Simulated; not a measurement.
# CCSD(T)/MINI (density fitting with def2-universal-jkfit) run of ClH3Si (chlorosilane)

What is the vertical electron affinity of ClH3Si (chlorosilane) at CCSD(T)/MINI (density fitting with def2-universal-jkfit)? 

The calculation is run with an electronic-structure code.

### Step 1. The molecule

The species is ClH3Si (5 atoms), typed as a singlet with charge 0. SMILES: `[SiH3]Cl`. The coordinates come from a PBE0-D4/def2-TZVP relaxation.

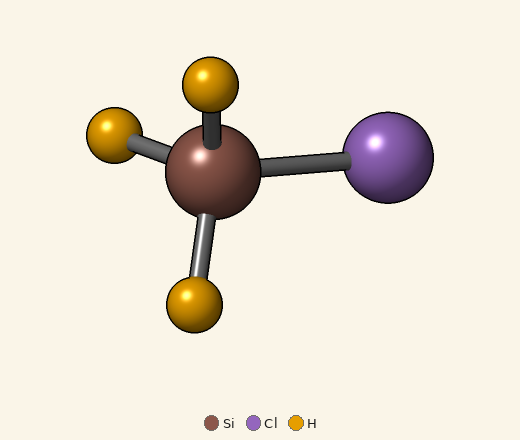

Viewed from a chosen angle; silicon brown, chlorine purple, hydrogen amber.

### Step 2. The energy at CCSD(T)/MINI (density fitting with def2-universal-jkfit)

Input file molecule.yaml:

```yaml
crystal:
  periodic: [false, false, false]
  atoms:
    - {symbol: Si, position_ang: [-0.112000, 0.018600, -0.030900]}
    - {symbol: Cl, position_ang: [1.838300, -0.513500, 0.329900]}
    - {symbol: H, position_ang: [-0.950900, -0.488300, 1.079100]}
    - {symbol: H, position_ang: [-0.534700, -0.585700, -1.314900]}
    - {symbol: H, position_ang: [-0.190800, 1.495400, -0.104700]}
basis:
  gaussian:
    orbitals: MINI.json
    fitting:
      mean_field: def2-universal-jkfit
correlation:
  method: ccsd_t
  electrons: all
  diis_vectors: 5
scf:
  lower_state_search: full
output:
  orbitals: {seedname: orbitals}
```

The basis set MINI is read from a file made from the Basis Set Exchange's data (not shown).

Started as:

```sh
$ dft run molecule.yaml --threads 1 --pin off --max-ram 2610MiB --events-out events.jsonl --progress --plain --runs-dir runs
```

Standard output:

```text
Warning: RAYON_NUM_THREADS=1 ignored (pool sized by the plan → 1); use --threads N
Functional definition: HF
  name "HF"
  exchange = exact_x
  correlation = 0
310 factors; integrals over basis functions are off by at most 1.3e-3 eV
mean field evaluation 1: about -20307.9030 eV, gradient 7.9e0 eV
mean field evaluation 2: about -20308.3335 eV, gradient 1.5e0 eV
mean field evaluation 4: about -20308.3531 eV, gradient 5.0e-2 eV
mean field evaluation 8: about -20308.3339 eV, gradient 1.5e0 eV
mean field -20308.35315035 eV, -746.3182127792 hartree, gradient 1.9e-6 eV, S^2 0.000000; 0 other end points of the search recorded, 0 dependent functions left out
reference -20308.35315035 eV, -746.3182127792 hartree; 17, 17 occupied and 4, 4 virtual orbitals, 310 factors
second order -1.05457654 eV of doubles, -0.00000000 eV of singles
cycle   1  -1.34370260 eV  change   -2.9e-1 eV  update   5.2e-2
cycle   2  -1.50550303 eV  change   -1.6e-1 eV  update   1.9e-2
cycle   3  -1.51111664 eV  change   -5.6e-3 eV  update   2.3e-3
cycle   4  -1.51109162 eV  change    2.5e-5 eV  update   7.8e-4
cycle   5  -1.51128133 eV  change   -1.9e-4 eV  update   2.1e-4
cycle   6  -1.51131154 eV  change   -3.0e-5 eV  update   4.7e-5
cycle   7  -1.51130616 eV  change    5.4e-6 eV  update   1.1e-5
perturbative correction -0.02323201 eV, -0.0008537605 hartree
Total energy: -20309.88768852 eV, -746.3746060167 hartree
```

It took 0.12 s on 1 thread of Intel Xeon 6975P-C (Granite Rapids), shared host.

### Step 3. The doublet anion at the same level

molecule.yaml: that of step 2 with these lines changed.

```diff
@@ -13,2 +13,6 @@
       mean_field: def2-universal-jkfit
+total_charge: -1
+magnetization:
+  spin_polarized: false
+  initial_magnetization: 1
 correlation:
```

The basis set MINI is read from a file made from the Basis Set Exchange's data (not shown).

Started as:

```sh
$ dft run molecule.yaml --threads 1 --pin off --max-ram 2610MiB --events-out events.jsonl --progress --plain --runs-dir runs
```

Standard output:

```text
Warning: RAYON_NUM_THREADS=1 ignored (pool sized by the plan → 1); use --threads N
Functional definition: HF
  name "HF"
  exchange = exact_x
  correlation = 0
310 factors; integrals over basis functions are off by at most 1.3e-3 eV
mean field evaluation 1: about -20305.2939 eV, gradient 3.8e0 eV
mean field evaluation 2: about -20305.4571 eV, gradient 8.9e-1 eV
mean field evaluation 4: about -20305.4751 eV, gradient 3.4e-3 eV
mean field evaluation 8: about -20305.4728 eV, gradient 2.8e-1 eV
mean field evaluation 16: about -20248.9269 eV, gradient 3.5e1 eV
mean field evaluation 32: about -20305.2540 eV, gradient 5.4e0 eV
mean field evaluation 64: about -20301.9422 eV, gradient 8.6e-2 eV
mean field -20305.47514220 eV, -746.2124479304 hartree, gradient 2.0e-6 eV, S^2 0.750000; 5 other end points of the search recorded, 0 dependent functions left out
reference -20305.47514220 eV, -746.2124479304 hartree; 18, 17 occupied and 3, 4 virtual orbitals, 310 factors
second order -0.83396305 eV of doubles, -0.01096613 eV of singles
cycle   1  -1.10278215 eV  change   -2.6e-1 eV  update   5.0e-2
cycle   2  -1.25580718 eV  change   -1.5e-1 eV  update   2.0e-2
cycle   3  -1.26204864 eV  change   -6.2e-3 eV  update   4.9e-3
cycle   4  -1.26306828 eV  change   -1.0e-3 eV  update   2.8e-3
cycle   5  -1.26386909 eV  change   -8.0e-4 eV  update   1.2e-3
cycle   6  -1.26384242 eV  change    2.7e-5 eV  update   5.9e-4
cycle   7  -1.26383822 eV  change    4.2e-6 eV  update   2.6e-4
cycle   8  -1.26381586 eV  change    2.2e-5 eV  update   1.0e-4
cycle   9  -1.26380455 eV  change    1.1e-5 eV  update   3.6e-5
perturbative correction -0.01569297 eV, -0.0005767061 hartree
Total energy: -20306.75463972 eV, -746.2594685972 hartree
```

It took 0.36 s on 1 thread of Intel Xeon 6975P-C (Granite Rapids), shared host.

### Step 4. Outcome

Level: CCSD(T)/MINI (density fitting with def2-universal-jkfit).

```
                                             quantity          value
                         singlet ClH3Si: total energy  -746.37461 Eh
  singlet ClH3Si: HOMO energy (Hartree–Fock orbitals)      -12.95 eV
  singlet ClH3Si: LUMO energy (Hartree–Fock orbitals)        3.13 eV
singlet ClH3Si: HOMO–LUMO gap (Hartree–Fock orbitals)       16.08 eV
                   singlet ClH3Si: correlation energy      -56.4 mEh
                       singlet ClH3Si: (T) correction      -0.85 mEh
                        singlet ClH3Si: T1 diagnostic          0.004
                          doublet anion: total energy  -746.25947 Eh
                    doublet anion: correlation energy      -47.0 mEh
                        doublet anion: (T) correction      -0.58 mEh
                                  doublet anion: ⟨S²⟩          0.750
                         doublet anion: T1 diagnostic          0.006
    vertical electron affinity (to the doublet anion)      -3.133 eV
```

What this shows: The anion lies 3.13 eV (72 kcal/mol) above the neutral: the electron isn't bound at this level, and such a value depends on the basis. Without diffuse functions anions come out too high. The triples (singlet ClH3Si) make up 1.5 % of the correlation energy. The HOMO of this anion lies above zero, so its frontier levels hang on the basis. The triples (doublet anion) make up 1.2 % of the correlation energy. The HOMO (doublet anion) lies at positive energy, 7.48 eV: the electron is unbound at this level or held by a compact basis; values depend on the basis.
